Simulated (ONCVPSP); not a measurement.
**An ONCV potential for Zn, from input to tests**

Do these settings give a usable potential? It is generated, then checked for transferability, scattering, ghosts and hardness.

Program: ONCVPSP 4.0.1. Reference atom: Wu-Cohen, fully relativistic, spherical and spin-unpolarised. All values are calculated.

### 1 Starting point

The settings as typed:

```json
{
 "element": "zinc (Zn, Z = 30)",
 "type": "optimised norm-conserving Vanderbilt (ONCV)",
 "frozen core": "[Ne] 3s2",
 "valence charge": "18",
 "reference configuration": "3p6 3d10 4s1 4p1",
 "partial waves": "4s: rc 1.70 bohr, ncon 4, nbas 7, qcut 4.9 1/bohr, 2 projectors, debl 2.1 Ha; 3p+4p: rc 1.00 bohr, ncon 4, nbas 7, qcut 12.9 1/bohr, 2 projectors; 3d: rc 1.40 bohr, ncon 4, nbas 9, qcut 11 1/bohr, 2 projectors, debl 3.1 Ha",
 "local potential": "polynomial inside 0.60 bohr (lpopt 2, dvloc0 1 Ha)",
 "core correction": "Teter function, fcfact 5.25, rcfact 1.45"
}
```

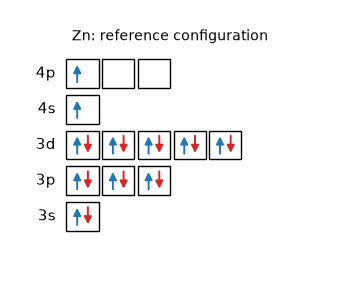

The outer shells as boxes. The arrows follow Hund's rule for the drawing; the calculation itself is spin-unpolarised.

An earlier all-electron run gives the scale for the radii.

All-electron outer shells of the reference configuration (Wu-Cohen, scalar-relativistic, ld1.x):

```tsv
shell	level (eV)	outermost node (bohr)	outermost maximum (bohr)
2p	-1006.22	–	0.15
3s	-131.23	0.28	0.59
3p	-85.55	0.25	0.59
3d	-12.36	–	0.56
4s	-7.43	0.85	2.04
4p	-2.07	0.92	2.85
```

### 2 Generation

Input file Zn.dat:

```
# ATOM AND REFERENCE CONFIGURATION
# atsym  z   nc   nv     iexc    psfile
  Zn 30.00    4    4  -118130      upf
#
#   n    l    f
    1    0    2.00
    2    0    2.00
    2    1    6.00
    3    0    2.00
    3    1    6.00
    3    2   10.00
    4    0    1.00
    4    1    1.00
#
# PSEUDOPOTENTIAL AND OPTIMIZATION
# lmax
    2
#
#   l,   rc,      ep,       ncon, nbas, qcut
    0    1.70    0.00    4    7    4.90
    1    1.00    0.00    4    7   12.90
    2    1.40    0.00    4    9   11.00
#
# LOCAL POTENTIAL
# lloc, lpopt,  rc(5),   dvloc0
    4    2    0.60    1.00
#
# VANDERBILT-KLEINMAN-BYLANDER PROJECTORs
# l, nproj, debl
    0    2    2.10
    1    2    2.20
    2    2    3.10
#
# MODEL CORE CHARGE
# icmod, fcfact, rcfact
    3    5.25    1.45
#
# LOG DERIVATIVE ANALYSIS
# epsh1, epsh2, depsh
   -5.00    5.00    0.04
#
# OUTPUT GRID
# rlmax, drl
    6.00    0.01
#
# TEST CONFIGURATIONS
# ncnf
    4
# nvcnf
#   n    l    f
    4
    3    1    6.00
    3    2   10.00
    4    0    2.00
    4    1    0.00
#
    4
    3    1    6.00
    3    2   10.00
    4    0    1.00
    4    1    0.00
#
    4
    3    1    6.00
    3    2   10.00
    4    0    0.00
    4    1    0.00
#
    4
    3    1    6.00
    3    2    9.00
    4    0    2.00
    4    1    1.00
#
```

The run is started by

```
$ oncvpspr.x < Zn.dat > Zn.out
```

Output in Zn.out (without the consistency checks and plot data):

```text
ONCVPSP  (Optimized Norm-Conservinng Vanderbilt PSeudopotential)
relativistic version 4.0.1

#   n    l    f        energy (Ha)
    1    0    2.00    -3.4996222D+02
    2    0    2.00    -4.2613538D+01
    2    1    6.00    -3.6675524D+01    -3.7553013D+01
    3    0    2.00    -4.8211637D+00
    3    1    6.00    -3.1062969D+00    -3.2190943D+00
    3    2   10.00    -4.4880035D-01    -4.6198338D-01
    4    0    1.00    -2.7298061D-01
    4    1    1.00    -7.4988911D-02    -7.7940153D-02

Reference configufation results
  iterations    36
  all-electron total energy (Ha)   -1.79543453D+03

Begin loop to  construct optimized pseudo wave functions
and semi-local pseudopoentials for all angular momenta

   Wellstate for l =  0  n =  6 kap= -1
     eigenvalue =   1.8270
     asymptotic potential =   2.3270
     half-point radius =  4.2000

Calculating optimized projector #   1

 for l=   0

    Fraction of norm inside rc  0.193370
    Optimizing pswf for qcut=   4.90 a_B^-1,  ecut=  12.00 Ha
    Residual kinetic energy error=  6.08D-05 Ha

    Energy error per electron        Cutoff
         Ha          eV             Ha
         0.01000     0.27211        4.28
         0.00100     0.02721        6.54
         0.00010     0.00272        9.29
         0.00001     0.00027       39.80

Calculating optimized projector #   2

 for l=   0

    Fraction of norm inside rc  0.107371
    Optimizing pswf for qcut=   4.90 a_B^-1,  ecut=  12.00 Ha
    Residual kinetic energy error=  1.07D-03 Ha

    Energy error per electron        Cutoff
         Ha          eV             Ha
         0.01000     0.27211        8.34
         0.00100     0.02721       12.08
         0.00010     0.00272       26.12
         0.00001     0.00027       56.86

Calculating optimized projector #   1

 for l=   1

    Fraction of norm inside rc  0.846284
    Optimizing pswf for qcut=  12.88 a_B^-1,  ecut=  82.95 Ha
    Residual kinetic energy error=  1.13D-07 Ha

    Energy error per electron        Cutoff
         Ha          eV             Ha
         0.01000     0.27211       40.25
         0.00100     0.02721       51.25
         0.00010     0.00272       60.91
         0.00001     0.00027       68.93

Calculating optimized projector #   2

 for l=   1

    Fraction of norm inside rc  0.012554
    Optimizing pswf for qcut=  12.88 a_B^-1,  ecut=  82.95 Ha
    Residual kinetic energy error=  4.37D-08 Ha

    Energy error per electron        Cutoff
         Ha          eV             Ha
         0.01000     0.27211       22.57
         0.00100     0.02721       35.23
         0.00010     0.00272       46.41
         0.00001     0.00027       55.90

Calculating optimized projector #   1

 for l=   1

    Fraction of norm inside rc  0.855661
    Optimizing pswf for qcut=  12.88 a_B^-1,  ecut=  82.95 Ha
    Residual kinetic energy error=  2.16D-07 Ha

    Energy error per electron        Cutoff
         Ha          eV             Ha
         0.01000     0.27211       41.57
         0.00100     0.02721       52.91
         0.00010     0.00272       62.76
         0.00001     0.00027       71.06

Calculating optimized projector #   2

 for l=   1

    Fraction of norm inside rc  0.012725
    Optimizing pswf for qcut=  12.88 a_B^-1,  ecut=  82.95 Ha
    Residual kinetic energy error=  3.63D-08 Ha

    Energy error per electron        Cutoff
         Ha          eV             Ha
         0.01000     0.27211       23.51
         0.00100     0.02721       36.56
         0.00010     0.00272       48.08
         0.00001     0.00027       57.90

   Wellstate for l =  2  n =  5 kap= -3
     eigenvalue =   2.6512
     asymptotic potential =   3.1512
     half-point radius =  2.9816

Calculating optimized projector #   1

 for l=   2

    Fraction of norm inside rc  0.852821
    Optimizing pswf for qcut=  11.00 a_B^-1,  ecut=  60.53 Ha
    Residual kinetic energy error=  1.23D-05 Ha

    Energy error per electron        Cutoff
         Ha          eV             Ha
         0.01000     0.27211       43.26
         0.00100     0.02721       50.34
         0.00010     0.00272       55.78
         0.00001     0.00027       65.10

Calculating optimized projector #   2

 for l=   2

    Fraction of norm inside rc  0.113501
    Optimizing pswf for qcut=  11.00 a_B^-1,  ecut=  60.53 Ha
    Residual kinetic energy error=  6.22D-05 Ha

    Energy error per electron        Cutoff
         Ha          eV             Ha
         0.01000     0.27211       43.94
         0.00100     0.02721       52.25
         0.00010     0.00272       59.13
         0.00001     0.00027      137.97

   Wellstate for l =  2  n =  5 kap=  2
     eigenvalue =   2.6380

Calculating optimized projector #   1

 for l=   2

    Fraction of norm inside rc  0.856804
    Optimizing pswf for qcut=  11.00 a_B^-1,  ecut=  60.53 Ha
    Residual kinetic energy error=  1.24D-05 Ha

    Energy error per electron        Cutoff
         Ha          eV             Ha
         0.01000     0.27211       43.34
         0.00100     0.02721       50.40
         0.00010     0.00272       55.83
         0.00001     0.00027       65.46

Calculating optimized projector #   2

 for l=   2

    Fraction of norm inside rc  0.114107
    Optimizing pswf for qcut=  11.00 a_B^-1,  ecut=  60.53 Ha
    Residual kinetic energy error=  6.36D-05 Ha

    Energy error per electron        Cutoff
         Ha          eV             Ha
         0.01000     0.27211       44.01
         0.00100     0.02721       52.31
         0.00010     0.00272       59.19
         0.00001     0.00027      138.92

Construct Vanderbilt / Kleinmman-Bylander projectors

B matrix Hermiticity error, ll=  0  kap= -1
   1   2   -9.0847D-05

  Orthonormal projector coefficients  1.3405E+01  5.2082E+00

B matrix Hermiticity error, ll=  1  kap= -2
   1   2    2.3092D-04

  Orthonormal projector coefficients  5.8244E+00  1.7836E+00

B matrix Hermiticity error, ll=  1  kap=  1
   1   2    2.4556D-04

  Orthonormal projector coefficients  5.4467E+00  1.7187E+00

B matrix Hermiticity error, ll=  2  kap= -3
   1   2   -3.4481D-04

  Orthonormal projector coefficients -5.9161E+00 -3.6169E+00

B matrix Hermiticity error, ll=  2  kap=  2
   1   2   -3.4790D-04

  Orthonormal projector coefficients -5.9528E+00 -3.6306E+00

 Orthonormal scalar projector coefficients, l =  1
  5.6973E+00  1.7626E+00  4.5179E-04  6.3485E-05

 Orthonormal spin-orbit projector coefficients, l =  1
  2.9114E-01  4.0602E-02 -3.3853E-02 -2.8791E-03

 Orthonormal scalar projector coefficients, l =  2
 -5.9307E+00 -3.6223E+00 -9.7366E-06 -2.1092E-07

 Orthonormal spin-orbit projector coefficients, l =  2
  1.5431E-02  7.4624E-03 -2.6715E-03 -6.3741E-05

Model core correction analysis
  based on d2Exc/dn_idn_j

d2excae - all-electron derivatives

   -2.954833D-02   -2.240576D-02   -1.889493D-03   -6.533306D-04
   -2.240582D-02   -2.098079D-02   -5.324768D-03   -2.114037D-03
   -1.889512D-03   -5.323828D-03   -2.840478D-02   -2.080084D-02
   -6.533432D-04   -2.113810D-03   -2.079699D-02   -2.603008D-02

d2excps - pseudofunction derivatives with no core correction

   -4.722919D-02   -3.333532D-02   -1.879030D-03   -1.056893D-03
   -3.333558D-02   -3.108380D-02   -6.927697D-03   -2.665328D-03
   -1.879037D-03   -6.925285D-03   -3.722635D-02   -2.735770D-02
   -1.056939D-03   -2.664126D-03   -2.734588D-02   -3.452789D-02

rms 2nd derivative error    7.481557E-03

rmatch, rhocmatch    0.3679   57.8986

Teter function model core charge with specified parameters

d2excps - pseudofunction derivatives with core correction

   -4.065877D-02   -3.173469D-02   -1.873882D-03   -8.752576D-04
   -3.173477D-02   -3.074102D-02   -6.928997D-03   -2.618692D-03
   -1.873889D-03   -6.926585D-03   -3.722641D-02   -2.735750D-02
   -8.752783D-04   -2.617490D-03   -2.734568D-02   -3.452295D-02

rms 2nd derivative error    6.296515E-03

Pseudoatom total energy -167.864533

Diagnostic tests using Vanderbilt-Kleinman-Bylander pseudopotentials
  relativistic with J = L +/- 1/2 projectors

   l  kap   rcore       rmatch      e in        delta e    norm test   slope test

   0  -1   1.7012008   1.7528529  -0.2729806  -0.0000002   1.0000298   1.0000214
run_diag_r: lschvkbbe ERROR   2   0  -1  60  1.82701939E+00  1.59431746E+00
   0  -1   1.7012008   1.7528529   1.8270194  -0.2327019   0.1128834   0.1550524

   1  -2   1.0049241   1.0354358  -3.1062969  -0.0000123   1.0002173   1.0002583
   1   1   1.0049241   1.0354358  -3.2190943   0.0000130   1.0002314   1.0002405
   1  -2   1.0049241   1.0354358  -0.0749889   0.0000040   1.0001219   1.0000863
   1   1   1.0049241   1.0354358  -0.0779402   0.0000107   1.0001946   1.0001620

   2  -3   1.4048184   1.4474718  -0.4488003  -0.0000068   1.0001334   1.0001602
   2   2   1.4048184   1.4474718  -0.4619834  -0.0000001   1.0001460   1.0001364
   2  -3   1.4048184   1.4474718   2.6511996   0.0000685   1.0001907   1.0001907
   2   2   1.4048184   1.4474718   2.6486528   0.0000761   1.0001901   1.0001901

Diagnostic tests using Vanderbilt-Kleinman-Bylander pseudopotentials
  relativistic with scalar and spin-orbit non-local projectors

   l  kap   rcore       rmatch      e in        delta e    norm test   slope test

   0  -1   1.7012008   1.7528529  -0.2729806  -0.0000002   1.0000298   1.0000214
run_diag_r: lschvkbbe ERROR   2   0  -1  60  1.82701939E+00  1.59431746E+00
   0  -1   1.7012008   1.7528529   1.8270194  -0.2327019   0.1128834   0.1550524

   1  -2   1.0049241   1.0354358  -3.1062969  -0.0000998   1.0002246   1.0002425
   1   1   1.0049241   1.0354358  -3.2190943  -0.0000751   1.0002386   1.0002256
   1  -2   1.0049241   1.0354358  -0.0749889   0.0000029   1.0000607   1.0000776
   1   1   1.0049241   1.0354358  -0.0779402   0.0000097   1.0001440   1.0001542

   2  -3   1.4048184   1.4474718  -0.4488003  -0.0000048   1.0001326   1.0001614
   2   2   1.4048184   1.4474718  -0.4619834   0.0000019   1.0001452   1.0001376
   2  -3   1.4048184   1.4474718   2.6511996   0.0000693   1.0001910   1.0001910
   2   2   1.4048184   1.4474718   2.6486528   0.0000769   1.0001903   1.0001903

Ghost test for J = L + 1/2

 Testing for bound ghosts
   n   l    E NL Schr. Eq   E Basis Diag.   E Cutoff

       0                       -3.594268     64.20  WARNING - GHOST(-)
   1   0       -0.272981       -0.252280     64.20

   2   1       -3.106309       -3.106142    220.96
   3   1       -0.074985        0.522227    220.96

   3   2       -0.448807       -0.447590    224.83

 Testing for highly-localized positive-energy ghosts
       l    <radius>/rc     E Basis Diag.   E Cutoff

Ghost test for J = L - 1/2

 Testing for bound ghosts
   n   l    E NL Schr. Eq   E Basis Diag.   E Cutoff

       0                       -3.594268     64.20  WARNING - GHOST(-)
   1   0       -0.272981       -0.252280     64.20

   2   1       -3.219081       -3.218944    220.96
   3   1       -0.077929        0.502111    220.96

   3   2       -0.461984       -0.460855    224.83

 Testing for highly-localized positive-energy ghosts
       l    <radius>/rc     E Basis Diag.   E Cutoff

Test configuration 0

   n   l kap    f        eae           eps        diff
   1   0  -1  2.0000 -349.96222309
   2   0  -1  2.0000  -42.61353825
   2   1  -2  4.0000  -36.67552370
   2   1   1  2.0000  -37.55301298
   3   0  -1  2.0000   -4.82116368
   3   1  -2  4.0000   -3.10629691   -3.10630925   -1.23E-05
   3   1   1  2.0000   -3.21909431   -3.21908131    1.30E-05
   3   2  -3  6.0000   -0.44880035   -0.44880719   -6.84E-06
   3   2   2  4.0000   -0.46198338   -0.46198351   -1.24E-07
   4   0  -1  1.0000   -0.27298061   -0.27298083   -2.21E-07
   4   1  -2  0.6667   -0.07498891   -0.07498488    4.03E-06
   4   1   1  0.3333   -0.07794015   -0.07792942    1.07E-05

    Total energies and differences
      AE_ref= -1.79543453E+03  AE_tst= -1.79543453E+03  dif=  0.00E+00
      PS_ref= -1.67864533E+02  PS_tst= -1.67864533E+02  dif= -1.99E-12
      PSP excitation error=  1.99E-12

Test configuration 1

   n   l kap    f        eae           eps        diff
   1   0  -1  2.0000 -349.88029242
   2   0  -1  2.0000  -42.53611462
   2   1  -2  4.0000  -36.59783293
   2   1   1  2.0000  -37.47528035
   3   0  -1  2.0000   -4.73943314
   3   1  -2  4.0000   -3.02429206   -3.02774717   -3.46E-03
   3   1   1  2.0000   -3.13720018   -3.14071877   -3.52E-03
   3   2  -3  6.0000   -0.36871474   -0.36971443   -1.00E-03
   3   2   2  4.0000   -0.38183488   -0.38283307   -9.98E-04
   4   0  -1  2.0000   -0.22114923   -0.22088566    2.64E-04
   4   1  -2  0.0000   -0.03823952   -0.03823952    0.00E+00
   4   1   1  0.0000   -0.04053408   -0.04053408    0.00E+00

    Total energies and differences
      AE_ref= -1.79543453E+03  AE_tst= -1.79562462E+03  dif= -1.90E-01
      PS_ref= -1.67864533E+02  PS_tst= -1.68054445E+02  dif= -1.90E-01
      PSP excitation error= -1.77E-04

Test configuration 2

   n   l kap    f        eae           eps        diff
   1   0  -1  2.0000 -350.23820903
   2   0  -1  2.0000  -42.88628710
   2   1  -2  4.0000  -36.94863367
   2   1   1  2.0000  -37.82616477
   3   0  -1  2.0000   -5.09568662
   3   1  -2  4.0000   -3.38116705   -3.38174796   -5.81E-04
   3   1   1  2.0000   -3.49387653   -3.49448112   -6.05E-04
   3   2  -3  6.0000   -0.72320018   -0.72365045   -4.50E-04
   3   2   2  4.0000   -0.73641867   -0.73687493   -4.56E-04
   4   0  -1  1.0000   -0.51451522   -0.51445529    5.99E-05
   4   1  -2  0.0000   -0.28109307   -0.28109307    0.00E+00
   4   1   1  0.0000   -0.28578741   -0.28578741    0.00E+00

    Total energies and differences
      AE_ref= -1.79543453E+03  AE_tst= -1.79525993E+03  dif=  1.75E-01
      PS_ref= -1.67864533E+02  PS_tst= -1.67689958E+02  dif=  1.75E-01
      PSP excitation error=  2.92E-05

Test configuration 3

   n   l kap    f        eae           eps        diff
   1   0  -1  2.0000 -350.65257368
   2   0  -1  2.0000  -43.28840644
   2   1  -2  4.0000  -37.35173459
   2   1   1  2.0000  -38.22939798
   3   0  -1  2.0000   -5.50614295
   3   1  -2  4.0000   -3.79220721   -3.78816219    4.05E-03
   3   1   1  2.0000   -3.90469008   -3.90058554    4.10E-03
   3   2  -3  6.0000   -1.12911234   -1.12863198    4.80E-04
   3   2   2  4.0000   -1.14248490   -1.14201840    4.66E-04
   4   0  -1  0.0000   -0.83947894   -0.83947894    0.00E+00
   4   1  -2  0.0000   -0.56566622   -0.56566622    0.00E+00
   4   1   1  0.0000   -0.57261545   -0.57261545    0.00E+00

    Total energies and differences
      AE_ref= -1.79543453E+03  AE_tst= -1.79458558E+03  dif=  8.49E-01
      PS_ref= -1.67864533E+02  PS_tst= -1.67015383E+02  dif=  8.49E-01
      PSP excitation error= -1.98E-04

Test configuration 4

   n   l kap    f        eae           eps        diff
   1   0  -1  2.0000 -350.21626987
   2   0  -1  2.0000  -42.89862524
   2   1  -2  4.0000  -36.95775498
   2   1   1  2.0000  -37.83488613
   3   0  -1  2.0000   -5.06848429
   3   1  -2  4.0000   -3.34644391   -3.35362858   -7.18E-03
   3   1   1  2.0000   -3.46109221   -3.46817586   -7.08E-03
   3   2  -3  5.4000   -0.66292231   -0.66118989    1.73E-03
   3   2   2  3.6000   -0.67714000   -0.67529672    1.84E-03
   4   0  -1  2.0000   -0.31950545   -0.31799465    1.51E-03
   4   1  -2  0.6667   -0.09328624   -0.09387667   -5.90E-04
   4   1   1  0.3333   -0.09734389   -0.09795152   -6.08E-04

    Total energies and differences
      AE_ref= -1.79543453E+03  AE_tst= -1.79517261E+03  dif=  2.62E-01
      PS_ref= -1.67864533E+02  PS_tst= -1.67602656E+02  dif=  2.62E-01
      PSP excitation error=  4.76E-05
```

Run time: 5.1 s. Hardware: 1 thread, shared host.

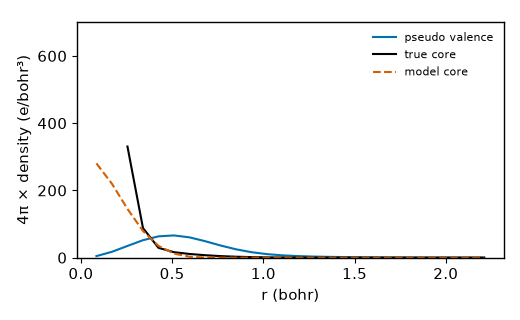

Valence density, true core and model core. The true core is left out near the nucleus, where the program caps it.

### 3 Transferability, from the output's test configurations

The tests as a table, with energies relative to 3p6 3d10 4s1 4p1.

| valence configuration | charge | ΔE all-electron (eV) | error AE − PS (meV) |
| --- | --- | --- | --- |
| 3p6 3d10 4s2 4p0 | 0 | -5.173 | -4.8 |
| 3p6 3d10 4s1 4p0 | +1 | 4.751 | +0.8 |
| 3p6 3d10 4s0 4p0 | +2 | 23.101 | -5.4 |
| 3p6 3d9 4s2 4p1 | 0 | 7.127 | +1.3 |

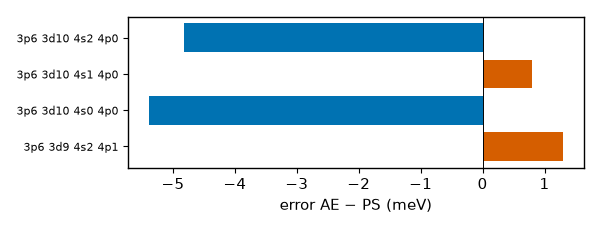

Error of the potential in each test configuration.

### 4 Scattering by logarithmic derivatives

Taken from the files of the generation run. The phase is arctan(r·R′/R) of the radial function R, unwrapped, with energies in Ha. A pole is an energy at which the radial function vanishes at the test radius. The pseudo phase is shifted by a multiple of π to meet the all-electron one at the reference energy. Levels narrower than the energy grid can be missing from the poles. The last column is the largest difference on the grid between −0.5 and +0.5 Ha.

| channel | radius (bohr) | reference (Ha) | poles AE | poles PS | window around the reference with phases within 0.05 rad (Ha) | largest difference near zero (rad) |
| --- | --- | --- | --- | --- | --- | --- |
| s | 1.72 | -0.27 | -4.78, 3.03 | -3.56, 3.04 | above -3.3 | 0.000 |
| p3/2 | 1.02 | -0.07 | -1.21 | -1.21 | the whole range | 0.000 |
| p1/2 | 1.02 | -0.08 | -1.41 | -1.41 | the whole range | 0.000 |
| d5/2 | 1.42 | -0.45 | 0.06 | 0.06 | the whole range | 0.000 |
| d3/2 | 1.42 | -0.46 | 0.04 | 0.04 | the whole range | 0.000 |

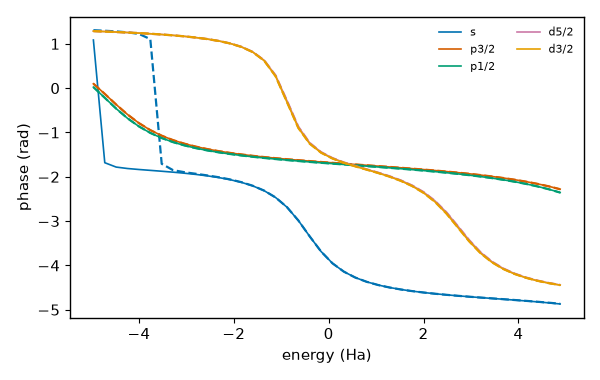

Phases by channel: all-electron solid, pseudo dashed.

### 5 Plane-wave cutoff and ghosts

From the same output: the cutoffs (Ha) at which the residual kinetic energy of the hardest occupied pseudo-wave falls to 1 and 0.1 mHa per electron are 53 Ha and 63 Ha.

The program's own ghost test: GHOST(-) flagged for s at -97.8 eV; no localised positive-energy state flagged.

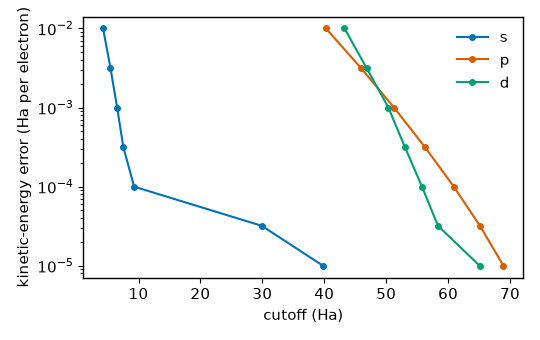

Convergence profile of the first projector's wave in each channel.

### 6 What came out

| quantity | value |
| --- | --- |
| cutoffs for 1 and 0.1 mHa per electron, occupied waves | 53 Ha and 63 Ha |
| bound ghosts | s at -97.81 eV |
| GHOST(+) flags | none at low energy |
| largest test error (AE − PS) | -5.4 meV, for 3p6 3d10 4s0 4p0 |
| largest phase difference near zero energy, channels read | 0.000 rad |
| rms error of d²Exc/dn², without and with the model core | 7.48 and 6.30 mHa |

In words: A bound ghost (s) makes it unfit for use: electrons can fall into a state that the atom doesn't have. The worst unpolarised test, 3p6 3d10 4s0 4p0, is off by 5.4 meV on 23.1 eV; by total energies transferability rates as good. Atomic tests can pass in spite of a ghost, since they solve only for the levels asked. It counts as hard, with 53 Ha needed at the looser tolerance. Near zero energy the phases of the channels with partial waves agree within 0.001 rad. These are tests on the free atom; a crystal test is still owed.
